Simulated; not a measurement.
**CmSi: single-point calculation (part 1 of 2)**

System: CmSi (Pnma, 8 atoms in the cell).
Method: DFT PBE+U, scalar-relativistic, plane waves, PAW, Ueff = 4 eV on Cm f, spin-polarised.

It belongs to a series of runs on one base structure; here: coarse mesh, to find the state of the open shells. Figures and captions count atoms from 1; the log counts them from 0 in places.

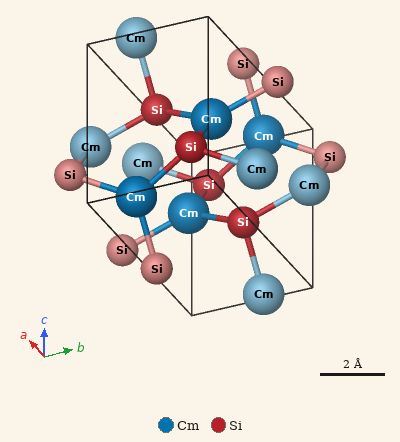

*The structure as given in the input (ball-and-stick view of the cell of the calculation, seen at an oblique angle; neighbours outside the cell are drawn fainter).*

Near neighbours in the crystal (not all of them lie inside the picture): Cm has 3 Si at 2.39 to 2.41 Å; Si has 3 Cm at 2.39 to 2.41 Å.

### Input file
```yaml
crystal:
  lattice:
    - [7.8696233936, 0.0, 0.0]
    - [0.0, 4.2190919959, 0.0]
    - [0.0, 0.0, 5.8044738152]
  atoms:
    - { symbol: Cm, position: [0.82, 0.25, 0.125], spin: 7.0 }
    - { symbol: Cm, position: [0.32, 0.25, 0.375], spin: 7.0 }
    - { symbol: Cm, position: [0.18, 0.75, 0.875], spin: -7.0 }
    - { symbol: Cm, position: [0.68, 0.75, 0.625], spin: -7.0 }
    - { symbol: Si, position: [0.125, 0.25, 0.69] }
    - { symbol: Si, position: [0.625, 0.25, 0.81] }
    - { symbol: Si, position: [0.875, 0.75, 0.31] }
    - { symbol: Si, position: [0.375, 0.75, 0.19] }
basis:
  ecutwfc: 420
  ecutrho_ratio: 4
kpoints:
  mp_grid: { grid: [2, 3, 3] }
hamiltonian:
  xc: pbe
  hubbard: { sites: [{ species: Cm, l: f, u_eff: 4.0 }] }
scf:
  occupations: { method: gaussian, width: 0.05 }
output:
  forces: true
  stress: true
  eigenvalues: true
  populations: true
  hubbard: { sites: [{ species: Cm, l: f }] }
magnetization:
  spin_polarized: true
```

Machine: 8 threads of Arm Neoverse V1, 24 GiB of memory available, shared host.

Launch command:
```bash
dft run input.yaml --threads 8 --pin off --max-ram 12288MiB --backend cpu --events-out ev --progress --plain --runs-dir out
```

### What the program printed
```
Cm: projections on atomic orbitals take those of the free atom [Xe 4f14 5d10] 5f7 6s2 6p6 6d1 7s2, of charge +0.00 (hamiltonian.pseudopotentials.projection_atoms); the dataset's partial waves leave at most 1.5e-4 of an orbital's norm unspanned inside its sphere
Si: projections on atomic orbitals take those of the free atom [Ne] 3s2 3p2, of charge +0.00 (hamiltonian.pseudopotentials.projection_atoms); the dataset's partial waves leave at most 6.1e-8 of an orbital's norm unspanned inside its sphere
Engine: dft, aarch64-unknown-linux-gnu
Pseudopotentials: kind: paw
Pseudopotential: Cm, paw, valence charge 18, recommended cutoff 420 eV (normal), Cm.paw
Pseudopotential: Si, paw, valence charge 4, recommended cutoff 420 eV (normal), Si.paw
Functional definition: PBE
  parameter kappa = 0.804
  parameter beta = 0.06672455060314922
  exchange = pbe_x(kappa = kappa, mu = beta*pi^2/3)
  correlation = pbe_c(beta = beta)
Crystal: 8 atoms, lattice volume = 192.724 Å³
Basis set: ecut = 420 eV, 3747 PW (Γ), exchange–correlation on 108×60×80 points (8 copies of the dense FFT grid, shifted against one another)
Bands: 70, of which v1, the nominal top of the filled ones, is band 44 counted from 1 (43 counted from 0)
Symmetry: 4 space group operations
Space group: Pmc21 (ITA 26), of the structure as read, at distance tolerance 5.8e-5 Å
Magnetic group: BNS 62.443 (UNI 541), of the structure as read, at distance tolerance 5.8e-5 Å
k-points: 8 of 18
Non-local potential: Cm, projectors of the file, l = 0: 3, l = 1: 2, l = 2: 2, l = 3: 3
Non-local potential: Si, projectors of the file, l = 0: 2, l = 1: 2, l = 2: 2
PAW form: soft (Blöchl's): semilocal exchange-correlation on the pseudo side does not see the compensation charge
PAW one-centre angular grid: Cm, 590 points (default); XC on 64 Gauss nodes
PAW one-centre angular grid: Si, 110 points (default); XC on 64 Gauss nodes
Initial density: superposition of atomic densities (chi_scale 0.1, normalization cell)
Starting moments: Σ|m| = 28 μB on 4 of 8 sites
Starting magnetic order: antiferromagnet; an inversion exchanges its spin sublattices: spin-degenerate at every k-point
Initial wavefunctions: pseudopotential atomic-orbital guess
Functional: x = pbe(κ = 0.804, μ = 0.2195149727645171), c = pbe(β = 0.06672455060314922)
SCF iter   1: F=—  HF=-67310.680248 eV  |F-HF|=—  |Δ(HF+E_count)|=         —  Δρ=2.76e-2 (↑2.76e-2 ↓2.76e-2)  dr2=8.78e0  dr2_m=2.93e-2  M=0.000 μB ∫|m|=28.452 μB  β_m=0.30  ethr=3.10e-3  ⟨swp⟩=5.5  Hψ=4869  notcnv=0  defer=39
Mixer restart at iter 1: flushing history
preconditioner: auto → Resta (q_TF=auto, 2.394 Å⁻¹)  ε∞=5.2  [insulator: Δε(μ)=0.290 eV  Ē_g=11.661 eV  σ=0.050 eV  W_gap=0.78  n_scr=42 (ndim 8)  ℏωp=23.9 eV  f_vac=0.000  D(μ)=4.75/eV (n_scr^D=32)  ε∞_Penn≈5.2]
spin=Collinear: Resta preconditioning applied to the charge; magnetization (m = ρ↑ − ρ↓) channel mixes plain (no charge-response kernel on spin).
SCF iter   2: F=—  HF=-67309.265093 eV  |F-HF|=—  |Δ(HF+E_count)|=    1.42e0  Δρ=1.87e-2 (↑1.87e-2 ↓1.87e-2)  dr2=4.01e0  dr2_m=2.02e-2  M=-0.000 μB ∫|m|=28.661 μB  β_m=0.60  ethr=3.10e-3  ⟨swp⟩=3.0  Hψ=1827  notcnv=0  defer=332
SCF iter   3: F=—  HF=-67308.066819 eV  |F-HF|=—  |Δ(HF+E_count)|=    1.20e0  Δρ=2.90e-3 (↑2.90e-3 ↓2.90e-3)  dr2=5.50e-2  dr2_m=2.71e-3  M=0.000 μB ∫|m|=29.127 μB  β_m=0.64  ethr=3.10e-3  ⟨swp⟩=3.0  Hψ=1708  notcnv=0  defer=332
SCF iter   4: F=—  HF=-67308.071694 eV  |F-HF|=—  |Δ(HF+E_count)|=   4.88e-3  Δρ=1.16e-3 (↑1.16e-3 ↓1.16e-3)  dr2=7.10e-3  dr2_m=8.57e-4  M=0.000 μB ∫|m|=29.236 μB  β_m=0.79  ethr=6.26e-5  ⟨swp⟩=2.2  Hψ=2032  notcnv=0  defer=328
SCF iter   5: F=—  HF=-67308.075341 eV  |F-HF|=—  |Δ(HF+E_count)|=   3.65e-3  Δρ=2.49e-4 (↑2.49e-4 ↓2.49e-4)  dr2=4.38e-4  dr2_m=3.54e-5  M=0.000 μB ∫|m|=29.292 μB  β_m=0.89  ethr=8.07e-6  ⟨swp⟩=2.0  Hψ=1692  notcnv=0  defer=328
SCF iter   6: F=—  HF=-67308.075694 eV  |F-HF|=—  |Δ(HF+E_count)|=   3.53e-4  Δρ=7.71e-5 (↑7.56e-5 ↓7.71e-5)  dr2=1.74e-5  dr2_m=5.69e-6  M=0.000 μB ∫|m|=29.315 μB  β_m=0.95  ethr=4.98e-7  ⟨swp⟩=2.0  Hψ=1604  notcnv=0  defer=328
SCF iter   7: F=—  HF=-67308.075736 eV  |F-HF|=—  |Δ(HF+E_count)|=   4.18e-5  Δρ=2.94e-5 (↑2.94e-5 ↓2.75e-5)  dr2=3.59e-6  dr2_m=5.24e-7  M=0.000 μB ∫|m|=29.321 μB  β_m=0.97  ethr=1.98e-8  ⟨swp⟩=2.0  Hψ=1740  notcnv=0  defer=328
SCF iter   8: F=—  HF=-67308.075740 eV  |F-HF|=—  |Δ(HF+E_count)|=   4.09e-6  Δρ=8.94e-6 (↑8.94e-6 ↓4.87e-6)  dr2=1.83e-7  dr2_m=6.01e-8  M=0.000 μB ∫|m|=29.324 μB  β_m=0.99  ethr=4.08e-9  ⟨swp⟩=2.0  Hψ=1810  notcnv=0  defer=328
SCF iter   9: F=—  HF=-67308.075740 eV  |F-HF|=—  |Δ(HF+E_count)|=   1.62e-7  Δρ=4.73e-6 (↑2.22e-6 ↓4.73e-6)  dr2=1.28e-7  dr2_m=1.02e-8  M=0.000 μB ∫|m|=29.324 μB  β_m=0.87  ethr=2.08e-10  ⟨swp⟩=2.0  Hψ=1762  notcnv=0  defer=328
SCF iter  10: F=-67308.075740 eV  HF=-67308.075740 eV  |F-HF|=2.47e-10  |Δ(HF+E_count)|=   6.71e-9  Δρ=1.34e-6 (↑1.34e-6 ↓1.11e-6)  dr2=7.72e-9  dr2_m=1.82e-9  M=0.000 μB ∫|m|=29.324 μB  ethr=1.14e-10  ⟨swp⟩=11.1  Hψ=5716  notcnv=0
SCF 1 converged in 10 iterations: F = -67308.075740 eV  dr2 = 7.72e-9
  greatest PAW one-centre occupation: 0.995 electrons in one spin orbital (limit 2), on the Cm atom at site 1 (counted from 0), in its partial waves of l = 0
```

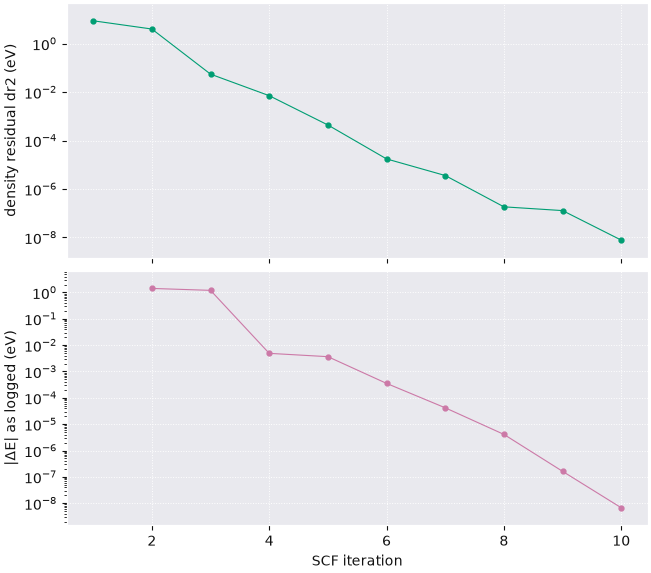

*Convergence of the self-consistent field: density residual dr2 and size of the energy change against the SCF iteration.*

The residual falls at every step.

```
WARN: an SCF from antiferromagnetic starting moments (7.00, -7.00, 7.00, -7.00, 0.00, 0.00, 0.00, 0.00 Bohr magnetons, atom by atom) was not made, by what the run has read of turns of its moments that order reads lower: the deck asks for what bars it, or types moments that do (magnetization.spin_polarized, in the input reference, names some of the keys), or the run goes by scf.lower_state_search: light, the default, which as a rule tries one only behind a close that has lost an order of both signs, or on which an open d or half-filled 4f shell of a PAW file has lost a moment that was set nearer to Hund's than to what is left; or, under a Hubbard U, one that names an f shell that the input leaves bare beside given moments, or a larger moment for a shell of low spin that is given one. standard, with a start from the atoms, tries one behind each close (in a relaxation, ahead of its steps or at their end). To set out from that order, type those moments (crystal.atoms[].spin; where shells were raised to Hund's moment, beside crystal.symmetry.detect: false) under scf.lower_state_search: light. The bands of the close that named these starting moments, or of the one ahead of a search that led to it (under cold or Methfessel-Paxton smearing those of the Gaussian ahead of it) read a cost of -114.65 meV for the turn to them, carried on from a small turn
SCF converged after 10 iterations
Magnetization: 0.0000 μB (44.0000 up, 44.0000 down)
Absolute magnetization: 29.3277 μB (∫|ρ↑−ρ↓|, with the PAW one-centre terms)
Spin contamination: 14.2882 ħ² per cell (⟨S²⟩ above its minimum at these occupations)
Per-site moments (μB) at R_I (Å): [(6.415511278067397, 0.9846579447102007), (6.415511278067394, 0.9846579447102007), (-6.415508758433058, 0.9846579447102011), (-6.4155087584330515, 0.984657944710201), (-0.017423103296640704, 0.9846579447102007), (-0.017423103296640798, 0.9846579447102007), (0.017421797973422706, 0.984657944710201), (0.017421797973422765, 0.9846579447102011)]
Free energy (F): -67308.075740 eV
Harris-Foulkes:  -67308.075740 eV  (|F-HF|=2.47e-10)
Internal energy: -67308.066296 eV  (E = F + TS)
E sigma→0 (E₀):  -67308.071018 eV
Entropy (-TS):   -0.009444 eV (-1.181 meV/atom)
Fermi energy:    11.995455 eV
--- Per-component energies (eV) ---
  E_band       = -62.516386
  E_kinetic    = 1641.548552
  E_local      = -8547.557170  (includes V_loc(G=0)·N_el)
  E_nonlocal   = 3199.648156
  E_hartree    = 3279.783961
  E_xc         = -948.411975
  E_vxc        = -986.044451  (∫ρ·V_xc dr)
  E_hubbard    = 1.270164  (on-site DFT+U / exact-exchange correction)
  E_vhub       = -53.889616  (the Hubbard potential's part of the band-sum identity)
  E_paw        = -57647.506503  (= ΣΔE_a)
  E_vpaw       = -1875.792795  (= ΣTr[D̂ρ^β])
  E_aug_tail   = 0.000033  (compensation charges beyond the density's cutoff)
  E_ewald      = -8286.841514
  E_smearing   = -0.009444  (= −TS)
  E_closure    = 0.000000  (closes the sum)
  Σ components = -67308.075740   (vs F -67308.075740, Δ=0.00e0)
--- Forces (eV/Å), atoms counted from 1 ---
  atom   1  Cm     1.48655522    -0.00000000     0.00852622
  atom   2  Cm     1.48655522    -0.00000000    -0.00852622
  atom   3  Cm    -1.48654712     0.00000000    -0.00849237
  atom   4  Cm    -1.48654712     0.00000000     0.00849237
  atom   5  Si    -5.02778955     0.00000000     0.37334441
  atom   6  Si    -5.02778955     0.00000000    -0.37334441
  atom   7  Si     5.02778867    -0.00000000    -0.37338426
  atom   8  Si     5.02778867    -0.00000000     0.37338426
  max |Σ_I F_I| component: 1.44e-5 eV/Å
--- Stress (GPa, compression-positive) ---
       11.358948      -0.000000       0.000000
       -0.000000      45.953346       0.000000
        0.000000       0.000000      27.069397
  P = ⅓ Tr σ = 28.1272 GPa (281.272 kbar)
--- Band table (eV; the first three rows and the last of 16) ---
  k-point 0 ↑: bands = ["-39.7066", "-39.7050", "-35.9106", "-35.9085", "-10.0827", "-10.0532", "-9.9507", "-9.9330", "-9.6783", "-9.6021", "-7.4116", "-7.3401", "-7.2418", "-7.2341", "-6.8758", "-6.7999", "2.9759", "4.2310", "5.4324", "5.5743", "6.9000", "6.9382", "6.9598", "6.9846", "6.9998", "7.0045", "7.0221", "7.0294", "7.0433", "7.0800", "7.0868", "7.1712", "7.2029", "7.2605", "8.6314", "9.5915", "9.8815", "9.9160", "10.0974", "10.4360", "10.4645", "11.2130", "11.3084", "12.2481", "12.6551", "12.6820", "12.8422", "13.1715", "13.3251", "13.9455", "14.1426", "14.1732", "14.4288", "14.6322", "14.7203", "14.7463", "14.8376", "14.8860", "14.9529", "14.9787", "14.9952", "15.0981", "15.2843", "15.2943", "15.3926", "15.7200", "16.0602", "16.2850", "16.4498", "16.8503"]
```

Timing: the PBE+U single point behind this (8 atoms in its input) needed 7.2 s on 8 threads of Arm Neoverse V1. The machine was shared, so the time is rough. The program was a development build.
